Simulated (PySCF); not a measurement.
```json
{"atom": "C", "x (Å)": "-2.1487", "y (Å)": "-2.0833", "z (Å)": "0.3856"}
{"atom": "C", "x (Å)": "-1.9724", "y (Å)": "-0.6069", "z (Å)": "0.7100"}
{"atom": "Si", "x (Å)": "-0.6502", "y (Å)": "0.2176", "z (Å)": "-0.4054"}
{"atom": "N", "x (Å)": "-0.6621", "y (Å)": "1.9035", "z (Å)": "0.0730"}
{"atom": "Si", "x (Å)": "0.3113", "y (Å)": "3.1929", "z (Å)": "-0.5255"}
{"atom": "B", "x (Å)": "1.1493", "y (Å)": "-0.5340", "z (Å)": "-0.1471"}
{"atom": "C", "x (Å)": "1.9815", "y (Å)": "-0.1368", "z (Å)": "1.1292"}
{"atom": "C", "x (Å)": "1.7746", "y (Å)": "-1.5358", "z (Å)": "-1.1888"}
{"atom": "H", "x (Å)": "-2.9086", "y (Å)": "-2.5408", "z (Å)": "1.0185"}
{"atom": "H", "x (Å)": "-1.2147", "y (Å)": "-2.6225", "z (Å)": "0.5308"}
{"atom": "H", "x (Å)": "-2.4513", "y (Å)": "-2.2085", "z (Å)": "-0.6513"}
{"atom": "H", "x (Å)": "-1.6925", "y (Å)": "-0.5045", "z (Å)": "1.7598"}
{"atom": "H", "x (Å)": "-2.9332", "y (Å)": "-0.1034", "z (Å)": "0.5959"}
{"atom": "H", "x (Å)": "-1.2171", "y (Å)": "0.1435", "z (Å)": "-1.7807"}
{"atom": "H", "x (Å)": "-1.4965", "y (Å)": "2.2030", "z (Å)": "0.5518"}
{"atom": "H", "x (Å)": "1.5869", "y (Å)": "2.5930", "z (Å)": "-0.9161"}
{"atom": "H", "x (Å)": "-0.2827", "y (Å)": "3.8688", "z (Å)": "-1.6863"}
{"atom": "H", "x (Å)": "0.4743", "y (Å)": "4.1548", "z (Å)": "0.5690"}
{"atom": "H", "x (Å)": "1.5199", "y (Å)": "-0.5906", "z (Å)": "2.0084"}
{"atom": "H", "x (Å)": "1.9494", "y (Å)": "0.9371", "z (Å)": "1.3095"}
{"atom": "H", "x (Å)": "3.0240", "y (Å)": "-0.4515", "z (Å)": "1.1181"}
{"atom": "H", "x (Å)": "1.0417", "y (Å)": "-2.1487", "z (Å)": "-1.7101"}
{"atom": "H", "x (Å)": "2.5425", "y (Å)": "-2.1917", "z (Å)": "-0.7813"}
{"atom": "H", "x (Å)": "2.2629", "y (Å)": "-0.9354", "z (Å)": "-1.9597"}
```

Geometry: GFN2-xTB.

The calculation used PBE0/pcSseg-1, SCF density, gas phase, non-relativistic (PySCF).

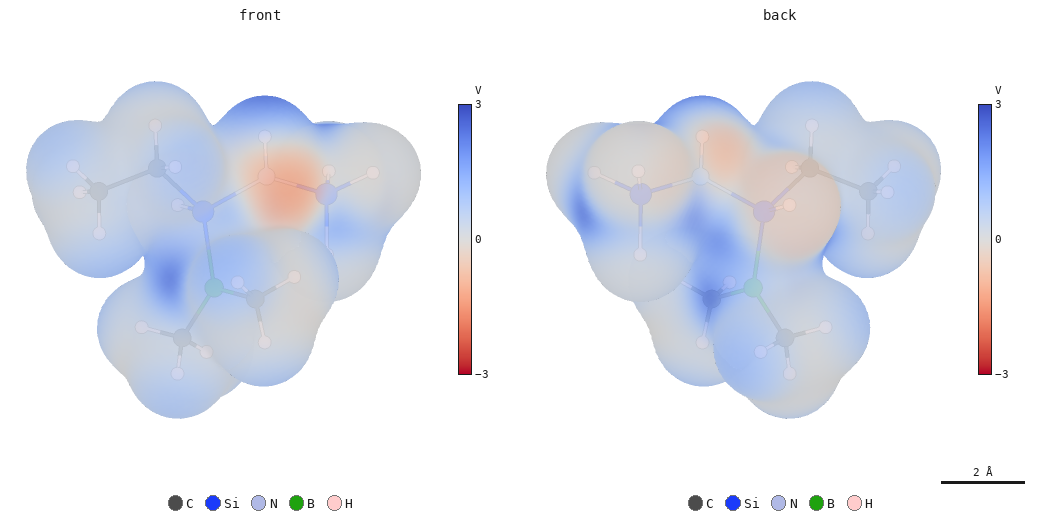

C₄H₁₆BNSi₂. The molecular electrostatic potential painted on the density surface at 0.004 e/bohr³, seen from the front and from behind; red is negative and blue positive.

### Which sites attract a positive test charge, and which a negative one?

A positive charge is drawn to the negative regions and a negative charge to the positive ones. The most negative region (about −1.1 V) lies over N4, the most positive (about +2.0 V) over Si5, B6 and H15. N4 is a likely acceptor of a hydrogen bond.

Timing: the PBE0/pcSseg-1 NMR shielding run behind this (24 atoms in its input) took 67 s (wall time) on one thread of Arm Neoverse V1, with a peak memory of 1.1 GiB. The host was shared with other jobs.
